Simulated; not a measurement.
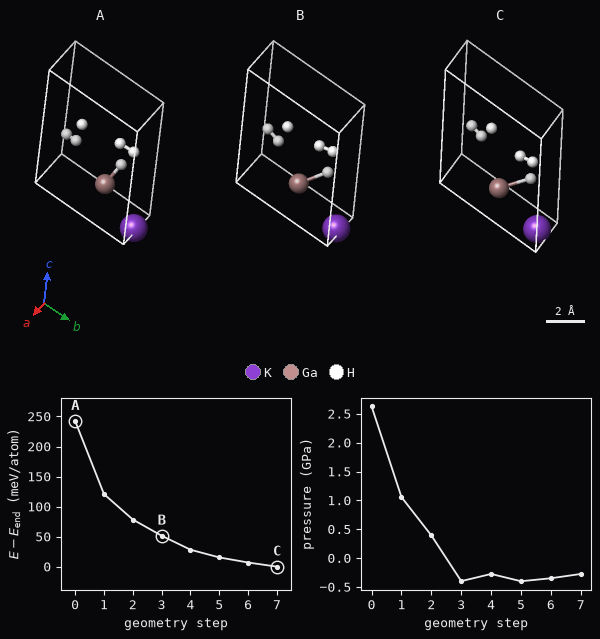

Frames of a relaxation of crystalline KGaH6 (a generated structure, set up in P1) (coarse preliminary run), marked on the history of the run. A ball-and-stick model of the cell of the calculation, seen slightly off an axis.

Level of theory: DFT PBE, scalar-relativistic, plane waves, PAW. Settings: plane-wave cutoff 420 eV; k-point mesh 6 × 6 × 6; occupations gaussian; smearing width 0.2 eV; no spin polarisation; cell and atoms relaxed; force threshold 0.025 eV/Å; at most 60 steps.

**Describe the path.**

The run was cut off at its time limit before the relaxation converged, so the last structure is only a point on the way. The energy falls by 242 meV per atom in 7 geometry steps. The largest force component goes from 7 to 0.31 eV/Å. Pressure: 2.63 GPa at the start and −0.27 GPa at the end. The largest move relative to the cell is that of an H atom, 0.69 Å roughly along [1 1 2]. Largest moves by element: H 0.69 Å, Ga 0.55 Å, K 0.49 Å. The drawn cell changes as follows: a 4.812 → 4.677 Å (−2.8 %), b 5.734 → 6.314 Å (+10.1 %), c 6.058 → 6.066 Å (+0.1 %), α 118.1° → 123.3°, β 115.0° → 115.2°, γ 90.2° → 85.6°; the volume changes by +2.5 %. Near-neighbour distances that change, for instance: H–K 3.631 → 2.743 Å, H–K 3.707 → 2.971 Å, H–K 2.483 → 2.964 Å, H–K 2.331 → 2.761 Å. New bonds form: H–K (3.63 → 2.74 Å). Bond angles that change, for instance: H–Ga–H 160.2° → 87.6°, H–K–H 133.4° → 109.6°, H–K–H 130.2° → 107.0°. The space group stays P1 (No. 1). Cost: 9.6 min on 1 thread of Arm Neoverse N1, on a shared host, peak memory 0.66 GiB. From step 0 to 3: an H atom moves most (0.46 Å), volume +2.5 %, energy −191 meV per atom. From step 3 to 7: K and H atoms move most (0.39 Å), energy −51.5 meV per atom.

```
step  E − E(0), meV/atom  largest force component, eV/Å  pressure, GPa  volume, Å³/atom
   0                0.00                         6.9913           2.63           16.165
   1             -121.61                         1.0689           1.06           16.178
   2             -163.91                         0.9246           0.39           16.377
   3             -190.86                         1.5275          -0.40           16.567
   4             -214.14                         1.1645          -0.27           16.511
   5             -227.00                         0.6871          -0.40           16.465
   6             -235.45                         0.6041          -0.35           16.588
   7             -242.36                         0.3128          -0.27           16.565
```
